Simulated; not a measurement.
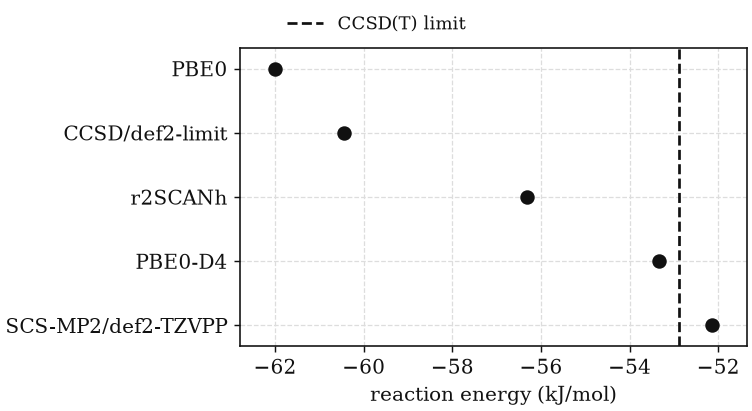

Electronic reaction energy of CH₇NSeSi (NC[Se][SiH3]) + H₂ ([H][H]) → SiH₄Se ([SiH3][SeH]) + CH₅N (CN) (SMILES in brackets) at several levels (functionals in def2-TZVPP unless a basis is named), isolated molecules at PBE0-D4 triple-zeta geometries, minima by their frequencies, no zero-point or thermal terms. The line is frozen-core CCSD(T) at the basis limit (MP2 extrapolated from triple and quadruple zeta, plus CCSD(T) less MP2 in a smaller set). No dispersion term is added to PBE0 and r2SCANh. The distance of SCS-MP2/def2-TZVPP to the limit includes basis error.

What do zero-point energy and temperature add?

Zero-point change 14.5 kJ/mol; at 298.15 K and 1 bar the CCSD(T) limit plus thermal terms gives an enthalpy of reaction of −41.9 and a free energy of −57.0 kJ/mol (harmonic PBE0-D4 modes, ideal gas).

Give the values.

```
             level  kJ/mol  less CCSD(T) limit
              PBE0   −62.0                −9.1
   CCSD/def2-limit   −60.4                −7.6
           r2SCANh   −56.3                −3.4
           PBE0-D4   −53.3                −0.4
SCS-MP2/def2-TZVPP   −52.1                 0.8
     CCSD(T) limit   −52.9                 0.0
```

Known limits of this run: no scalar relativity up to krypton; outer-core shells are correlated without core-valence functions, which makes the correlated values less sure; one conformer of each flexible molecule.
